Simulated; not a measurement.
## GaN (honeycomb monolayer): band gap by G0W0 on PBEsol

Wanted: the fundamental gap of GaN (honeycomb monolayer) with a many-body correction, and what it costs.

Calculated with an electronic-structure code; PBEsol, then G0W0 on it, plane waves, PAW.

**1. The starting structure**

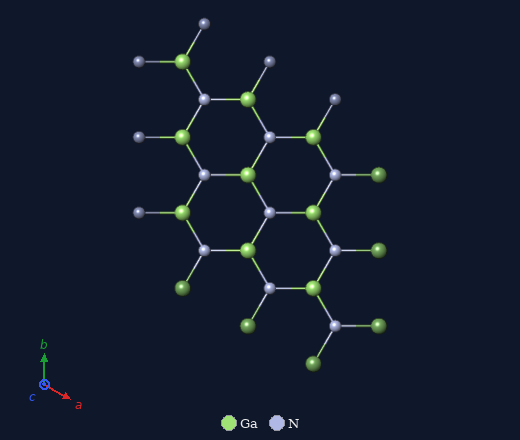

The cell as given, from above (gallium green, nitrogen light blue). 3×3×1 cells are drawn. Some periodic images of atoms are drawn too.

The cell holds 2 atoms: 1 Ga and 1 N. Cell: a = 3.179 Å, b = 3.179 Å, c = 23.200 Å, α = 90.0°, β = 90.0°, γ = 120.0°. Vacuum lies along c.

As a file:

```cif
data_structure
_symmetry_space_group_name_H-M 'P 1'
_symmetry_Int_Tables_number 1
_cell_length_a 3.1788
_cell_length_b 3.1788
_cell_length_c 23.2000
_cell_angle_alpha 90.000
_cell_angle_beta 90.000
_cell_angle_gamma 120.000
_cell_volume 203.02
loop_
_atom_site_label
_atom_site_type_symbol
_atom_site_fract_x
_atom_site_fract_y
_atom_site_fract_z
_atom_site_occupancy
Ga1 Ga 0.33333 0.66667 0.50000 1
N2 N 0.66667 0.33333 0.50000 1
```

The structure was relaxed with PBEsol-D3(BJ). The runs that relaxed it are not among those shown. The Coulomb interaction is cut off across the vacuum.

**2. Bands along the symmetry lines**

The cheap functional maps the bands first; the places of the edges decide which points the dearer methods must see.

This step: DFT, PBEsol, plane waves, PAW; PAW set soft_1.

The input, input.yaml:

```yaml
crystal:
  lattice:
    - [3.1787519589, 0.0, 0.0]
    - [-1.5893759795, 2.7528799488, 0.0]
    - [0.0, 0.0, 23.2]
  atoms:
    - { symbol: Ga, position: [0.3333333333, 0.6666666667, 0.5] }
    - { symbol: "N", position: [0.6666666667, 0.3333333333, 0.5] }
  periodic: [true, true, false]
kpoints:
  mp_grid: { grid: [9, 9, 1] }
  band_path:
    path:
      - [0, 0, 0]
      - [0.5, 0, 0]
      - [0.3333333333333, 0.3333333333333, 0]
      - [0, 0, 0]
    npoints: 10
hamiltonian:
  xc: pbesol
  pseudopotentials: { kind: paw, paw: { folder: soft_1 }, xc_functional: pbe }
scf:
  occupations: { method: fermi_dirac, width: 0.02 }
  n_extra_bands: 4
output:
  eigenvalues: true
  write_density: true
  write_potential: true
  elf: true
  volumetric_format: npy
```

The run is started by

```bash
$ dft run input.yaml --threads 8 --pin off --max-ram 17510MiB --backend cpu --events-out ev --progress --plain --runs-dir out
```

Numbers of over 12 decimals in the logs are rounded to 6 here.

The program printed:

```text
scf.n_extra_bands = 4 over 9 filled bands (N_el = 18.0): the run solves 13 bands
Engine: dft, aarch64-unknown-linux-gnu
Pseudopotentials: kind: paw
Pseudopotential: Ga, paw, valence charge 13, recommended cutoff 420 eV (normal), soft_1/Ga.paw
Pseudopotential: N, paw, valence charge 5, recommended cutoff 420 eV (normal), soft_1/N.paw
Functional definition: PBEsol
  exchange = pbesol_x
  correlation = pbesol_c
Crystal: 2 atoms, lattice volume = 203.017 Å³
Basis set: ecut = 420 eV, 3989 PW (Γ)
Bands: 13, of which v1, the nominal top of the filled ones, is band 9 counted from 1 (8 counted from 0)
Symmetry: 12 space group operations
Space group: P-6m2 (ITA 187), of the structure as read, at distance tolerance 5.9e-5 Å
k-points: 12 of 81 (time reversal used)
Non-local potential: Ga, projectors of the file, l = 0: 2, l = 1: 2, l = 2: 3, l = 3: 1
Non-local potential: N, projectors of the file, l = 0: 2, l = 1: 2, l = 2: 1
PAW form: soft (Blöchl's): semilocal exchange-correlation on the pseudo side does not see the compensation charge
PAW frozen core: Ga, regenerated for the run's functional, and the local potential with it (the file was generated under x = pbe(κ = 0.804, μ = 0.219515), c = pbe(β = 0.066725))
PAW frozen core: N, regenerated for the run's functional, and the local potential with it (the file was generated under x = pbe(κ = 0.804, μ = 0.219515), c = pbe(β = 0.066725))
PAW one-centre angular grid: Ga, 590 points (default); XC on 64 Gauss nodes
PAW one-centre angular grid: N, 110 points (default); XC on 64 Gauss nodes
Initial density: superposition of atomic densities (neutral atoms: chi_scale 0, normalization atom)
Initial wavefunctions: pseudopotential atomic-orbital guess
Functional: x = pbesol(κ = 0.804, μ = 0.123457), c = pbesol(β = 0.046)
SCF iter   1: F=—  HF=-4124.590751 eV  |F-HF|=—  |Δ(HF+E_count)|=         —  Δρ=5.95e-2  dr2=9.37e0  ethr=3.10e-3  ⟨swp⟩=8.6  Hψ=1300  notcnv=0
preconditioner: auto → none  [insulator: Δε(μ)=4.419 eV  Ē_g=17.059 eV  σ=0.020 eV  W_gap=1.00  n_scr=12 (ndim 8)  ℏωp=11.1 eV  f_vac=0.785  D(μ)=0.00/eV (n_scr^D=0)  ε∞_Penn≈1.4]
SCF iter   2: F=—  HF=-4122.863819 eV  |F-HF|=—  |Δ(HF+E_count)|=    1.73e0  Δρ=4.50e-2  dr2=3.49e0  ethr=3.10e-3  ⟨swp⟩=4.0  Hψ=525  notcnv=0
SCF iter   3: F=—  HF=-4121.976904 eV  |F-HF|=—  |Δ(HF+E_count)|=   8.87e-1  Δρ=9.50e-3  dr2=1.07e-1  ethr=3.10e-3  ⟨swp⟩=2.9  Hψ=455  notcnv=0
SCF iter   4: F=—  HF=-4121.974026 eV  |F-HF|=—  |Δ(HF+E_count)|=   2.88e-3  Δρ=3.47e-3  dr2=1.93e-2  ethr=5.95e-4  ⟨swp⟩=4.3  Hψ=398  notcnv=0
SCF iter   5: F=—  HF=-4121.962522 eV  |F-HF|=—  |Δ(HF+E_count)|=   1.15e-2  Δρ=1.14e-3  dr2=3.47e-3  ethr=1.07e-4  ⟨swp⟩=3.3  Hψ=427  notcnv=0
SCF iter   6: F=—  HF=-4121.961451 eV  |F-HF|=—  |Δ(HF+E_count)|=   1.07e-3  Δρ=4.47e-4  dr2=3.70e-4  ethr=1.93e-5  ⟨swp⟩=3.2  Hψ=274  notcnv=0
SCF iter   7: F=—  HF=-4121.961375 eV  |F-HF|=—  |Δ(HF+E_count)|=   7.60e-5  Δρ=7.99e-5  dr2=1.35e-5  ethr=2.06e-6  ⟨swp⟩=2.9  Hψ=331  notcnv=0
SCF iter   8: F=—  HF=-4121.961359 eV  |F-HF|=—  |Δ(HF+E_count)|=   1.57e-5  Δρ=1.28e-5  dr2=2.50e-7  ethr=7.50e-8  ⟨swp⟩=3.4  Hψ=341  notcnv=0
SCF iter   9: F=-4121.961359 eV  HF=-4121.961359 eV  |F-HF|=1.39e-8  |Δ(HF+E_count)|=   8.12e-8  Δρ=2.55e-6  dr2=9.81e-9  ethr=5.56e-10  ⟨swp⟩=6.7  Hψ=873  notcnv=0
SCF 1 converged in 9 iterations: F = -4121.961359 eV  dr2 = 9.81e-9
  greatest PAW one-centre occupation: 0.996 electrons in one spin orbital (limit 2), on the Ga atom at site 0 (counted from 0), in its partial waves of l = 2
NSCF: frozen V_eff on 31 k-points
WARN: The output density's exchange-correlation potential varies sharply where the density is thin. Do not read a vacuum level from v_tot or v_xc, or from such a field of the output density. On a cell that repeats whose density bears no net charge and no dipole along the vacuum's axis use v_es (v_loc + v_h of the components); under efield.dipole_correction with no amplitude use v_es + v_field, which holds any externa [...]
SCF converged after 9 iterations
Free energy (F): -4121.961359 eV
Harris-Foulkes:  -4121.961359 eV  (|F-HF|=1.39e-8)
Internal energy: -4121.961359 eV  (E = F + TS)
E sigma→0 (E₀):  -4121.961359 eV
Fermi energy:    -4.206346 eV
--- Per-component energies (eV) ---
  E_band       = -270.907151
  E_kinetic    = 238.879631
  E_local      = -19141.703546  (includes V_loc(G=0)·N_el)
  E_nonlocal   = -54.953807
  E_hartree    = 9624.014114
  E_xc         = -120.341810
  E_vxc        = -129.189359  (∫ρ·V_xc dr)
  E_paw        = -2077.967780  (= ΣΔE_a)
  E_vpaw       = -431.972039  (= ΣTr[D̂ρ^β])
  E_aug_tail   = 0.000615  (compensation charges beyond the density's cutoff)
  E_ewald      = 7409.220146
  E_core_change = 0.891078  (= ΣΔE_core)
  E_smearing   = -0.000000  (= −TS)
  E_closure    = -0.000000  (closes the sum)
  Σ components = -4121.961359   (vs F -4121.961359, Δ=0.00e0)
--- Band table (eV; the first three rows and the last of 12) ---
  k-point 0: bands = [... 5 lower, -17.7846, -8.0811, -5.6261, -5.6261, -3.0368, -0.4600 (-0.4647°), -0.0707, 0.6363]
  k-point 1: bands = [... 5 lower, -17.7211, -7.8796, -6.6348, -5.8847, -2.3399, -0.2922 (-0.2953°), 0.2345, 0.8314]
  k-point 2: bands = [... 5 lower, -17.5103, -8.4376, -7.3140, -6.4825, -1.3023, 0.0543 (0.0539°), 1.0131, 1.3815]
  k-point 11: bands = [... 5 lower, -16.1978, -11.0186, -9.7959, -5.3898, -0.2625, 2.2331, 3.5368, 4.0700]
  ° read free of the cell's end (the report's vacuum.weakly_bound_levels)
```

It took 1.5 s on 8 threads of Arm Neoverse V1, shared host; peak memory 0.5 GiB.

Reading the cycles: dr2 is the Hartree energy of the density residual (eV), the measure of convergence; HF is the Harris–Foulkes estimate of the energy, which meets the free energy F at convergence.

This step gave:

```
filled bands                    : 9
gap                             : 2.353 eV
valence top at                  : K
conduction bottom at            : Γ
least direct gap                : 2.589 eV
cell height                     : 23.2 Å
thickness between outer atoms   : 0 Å
ionisation potential (top face) : 5.390 eV
electron affinity (top face)    : 3.037 eV
```

The gap is indirect, with the least direct gap 0.24 eV higher.

The electronic bands at the labelled points (eV, zero at the top of the highest nominally filled band):

| point | band 6 | band 7 | band 8 | band 9 | band 10 | band 11 | band 12 | band 13 |
| --- | --- | --- | --- | --- | --- | --- | --- | --- |
| Γ | -12.39 | -2.69 | -0.24 | -0.24 | 2.35 | 4.93 | 5.32 | 6.03 |
| M | -11.20 | -6.20 | -2.12 | -0.36 | 4.80 | 5.39 | 8.42 | 9.46 |
| K | -10.81 | -5.63 | -4.41 | 0.00 | 5.13 | 7.62 | 8.93 | 9.46 |
| Γ | -12.39 | -2.69 | -0.24 | -0.24 | 2.35 | 4.93 | 5.32 | 6.03 |

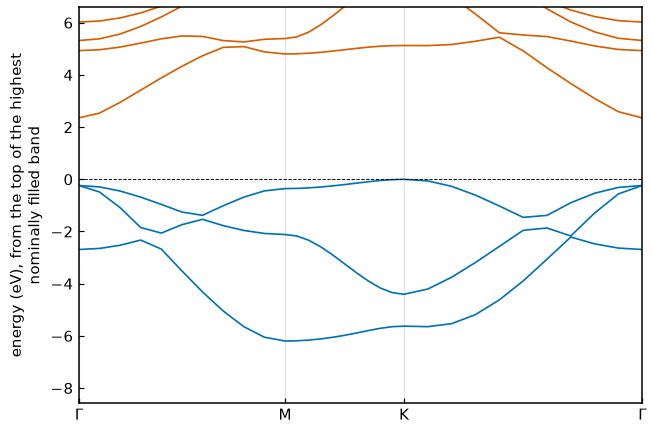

Electronic bands along the path; lines of filled and empty bands in two colours.

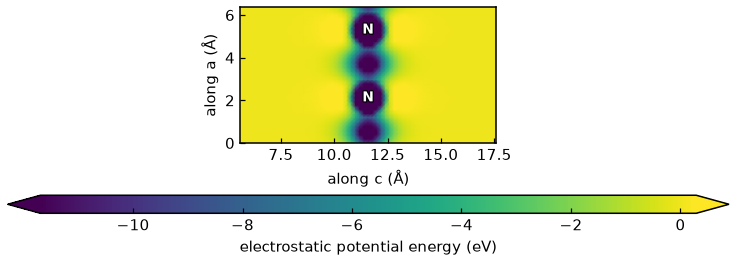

Electrostatic potential energy in the ca plane at fractional y = 0.333, with atoms of N within 0.2 Å of it. With pseudopotentials it is smooth inside the atoms' cores, unlike the true potential. The far vacuum is left out of the map.

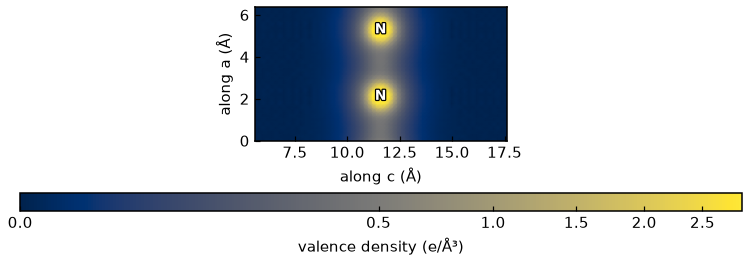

Valence density in the ca plane at fractional y = 0.333, with atoms of N within 0.2 Å of it. It is the smooth field of the valence electrons, not physical close to the nuclei. The colour scale is stretched toward low values. The far vacuum is left out of the map.

**3. G0W0 on the 6×6×1 mesh**

Now the one-shot GW correction: screening in the RPA, then the self-energy of the levels asked for. This step takes PAW set soft_1 files.

This step: G0W0 on PBEsol, plane waves, PAW; PAW set soft_1.

input.yaml, the sections that differ from step 2:

```yaml
kpoints:
  mp_grid: { grid: [6, 6, 1] }
scf:
  occupations: { method: fixed }
  convergence: { dr2_threshold: 1.0e-10 }
gw:
  n_empty_bands: 299
  ecut_chi: 75.0
  qp_bands: [v2, c2]
  qp_kpoints: band_edges
  screening: { model: contour_deformation }
# crystal, hamiltonian: as in step 2
# output: removed
```

The program printed:

```text
[...]
Crystal: 2 atoms, lattice volume = 203.017 Å³
Basis set: ecut = 420 eV, 3989 PW (Γ)
Bands: 13, of which v1, the nominal top of the filled ones, is band 9 counted from 1 (8 counted from 0)
Symmetry: 12 space group operations
[...]
k-points: 7 of 36 (time reversal used)
[...]
SCF iter   1: F=—  HF=-4124.590954 eV  |F-HF|=—  |Δ(HF+E_count)|=         —  Δρ=5.95e-2  dr2=9.38e0  ethr=3.10e-3  ⟨swp⟩=6.0  Hψ=536  notcnv=0  defer=14
[...]
SCF iter  10: F=-4121.957647 eV  HF=-4121.957647 eV  |F-HF|=2.91e-11  |Δ(HF+E_count)|=   1.41e-9  Δρ=1.69e-7  dr2=3.21e-11  ethr=1.00e-12  ⟨swp⟩=8.9  Hψ=640  notcnv=0
SCF 1 converged in 10 iterations: F = -4121.957647 eV  dr2 = 3.21e-11
[...]
NSCF: frozen V_eff on 7 k-points
G₀W₀ screening: q 1/7
[... further progress lines ...]
SCF converged after 10 iterations
Free energy (F): -4121.957647 eV
[...]
Internal energy: -4121.957647 eV  (E = F + TS)
E sigma→0 (E₀):  -4121.957647 eV
Fermi energy:    -5.385036 eV
[...]
--- Band table (eV; the first three rows and the last of 7) ---
  k-point 0: bands = [... 5 lower, -17.7820, -8.0776, -5.6200, -5.6200, -3.0337, -0.4586 (-0.4633°), -0.0697, 0.6370]
  k-point 1: bands = [... 5 lower, -17.6341, -7.6330, -7.5033, -6.1562, -1.8113, -0.1128 (-0.1144°), 0.5828, 1.0664]
  k-point 2: bands = [... 5 lower, -17.1105, -10.2004, -7.0843, -6.5206, -0.4265, -0.0044, 1.9031, 2.3285]
  k-point 6: bands = [... 5 lower, -16.1935, -11.0144, -9.7909, -5.3850, -0.2609, 2.2372, 3.5386, 4.0736]
  ° read free of the cell's end (the report's vacuum.weakly_bound_levels)
--- G₀W₀: contour deformation, 6 samples at zero and on the imaginary axis and 2 off it, 36 q-points, 299 empty bands' worth ---
  eigenvalues of the whole cell's RPA ε∞ on this k-mesh (on a slab, of 1 + 4πα/V) = 1.1002, 1.7944, 1.7944; static W/v taken at q = 0 is 0.714762
  bands read: the sum over 308 bands ends inside a degenerate multiplet in 1 slot, whose members it reads at an even weight; the widest, k=0: bands 308 to 309 (counted from 1) at 1/2 each
  gw.qp_kpoints: band_edges: 7 of 7 stored k-points solved, in 1 pass; an edge of the gap read off the rows below is read off those points alone
  `?` marks the rows in doubt; gw_qp.tsv's column doubts and the gw_qp event give each row's grounds
    ik  band        ε_KS         Σx   Σc(E_QP)       V_xc       Z   E_QP_lin       E_QP  E_QP is
     0     8     -5.6200   -24.7838     2.9362   -20.8781  0.7572    -6.6143    -6.5895  root
     0     9     -5.6200   -24.7838     2.9362   -20.8781  0.7572    -6.6143    -6.5895  root
     0    10     -3.0337    -8.5446    -2.8438   -12.4786  0.8072    -1.9146    -1.9435  root
     0    11     -0.4586    -2.1456    -1.3712    -3.9977  0.8749     0.0266     0.0224  root
     1     8     -7.5033   -23.5923     3.1317   -19.3905  0.7425    -8.6118    -8.5733  root
     1     9     -6.1562   -24.0448     3.0229   -20.0333  0.7535    -7.1721    -7.1448  root
     1    10     -1.8113    -7.9269    -2.7071   -11.6783  0.8049    -0.7388    -0.7669  root
     1    11     -0.1128    -3.1866    -1.7605    -5.6126  0.8492     0.5611     0.5527  root
     2     8     -7.0843   -22.8289     3.2021   -18.6270  0.7452    -8.1146    -8.0841  root
     2     9     -6.5206   -19.1927     3.0935   -14.9858  0.7341    -7.6772    -7.6340  root
     2    10     -0.4265    -7.7761    -3.2836   -12.2370  0.7953     0.7925     0.7509  root
     2    11     -0.0044    -6.0046    -3.0012   -10.0651  0.7935     1.0873     1.0550  root
     3     8     -7.5000   -22.2551     3.2809   -17.9802  0.7412    -8.5247    -8.4939  root
     3     9     -5.7414   -20.5409     3.0654   -16.4564  0.7378    -6.7924    -6.7605  root
     3    10     -0.5847    -5.3876    -3.2461    -9.6236  0.8024     0.4324     0.4051  root
     3    11      0.0079    -9.2371    -3.7019   -14.2705  0.7897     1.3960     1.3395  root
     4     8     -7.3399   -22.5149     3.1821   -18.3060  0.7433    -8.4011    -8.3667  root
     4     9     -6.8447   -18.7927     3.1476   -14.5032  0.7310    -8.0353    -7.9867  root
     4    10     -0.4638    -6.7552    -2.9077   -10.7048  0.8009     0.6094     0.5781  root
     4    11      0.1431    -5.5195    -2.7254    -9.2529  0.8007     1.1792     1.1510  root
     5     8     -8.4702   -21.4350     3.4152   -16.9813  0.7296    -9.5489    -9.5088  root
     5     9     -5.7938   -20.3422     3.0371   -16.2759  0.7382    -6.8558    -6.8230  root
     5    10     -0.2785    -5.7330    -3.3039   -10.0842  0.7946     0.8002     0.7687  root
     5    11      1.0178    -8.4638    -3.7140   -13.4760  0.7723     2.3785     2.3158  root
     6     8     -9.7909   -20.2172     3.7763   -15.3927  0.7035   -10.8893   -10.8391  root
     6     9     -5.3850   -21.1702     3.0440   -17.1578  0.7388    -6.3808    -6.3534  root
     6    10     -0.2609    -5.3374    -3.5377    -9.9259  0.7941     0.8222     0.7899  root
     6    11      2.2372    -9.4475    -4.4126   -15.3048  0.7358     3.7943     3.6818  root ?
```

It took 35 s on 8 threads; peak memory 2.9 GiB.

Numbers from this step:

* bands summed: 308
* plane waves in the screening matrix: 297
* q-points in the mesh: 36
* G0W0 gap on the mesh: 4.410 eV
* k of the valence top: 0.3333, 0.3333, 0
* k of the conduction bottom: 0, 0, 0
* starting gap on the mesh: 2.351 eV
* Z at the valence top: 0.7388
* Z at the conduction bottom: 0.8072
* least direct G0W0 gap on the computed points: 4.646 eV

The gap on the mesh goes from 2.35 eV to 4.41 eV, a correction of +2.06 eV. Between the two edge states, bare exchange in place of the xc potential would open the gap by 7.95 eV, and correlation takes back 5.89 eV.

[end of part 1 of 2]

[Paths, hosts, dates, memory and timing lines, banners, echoed tables and standing remarks are left out of the program output.]

[Logs are printed without paths, hosts, clocks, repeated set-up lines and the standing remarks that a program may print on its own settings, such as how far it seeks lower states.]

[Runs of the session that timed out or met a known fault of the program may be left out.]

[Cells called generated may have been cut or substituted from an entry of the Crystallography Open Database or the Materials Project.]

[Hosts, paths, dates, database ids (printed as entryN), source tags and the programs' standing remarks are cut or masked in the printed files.]
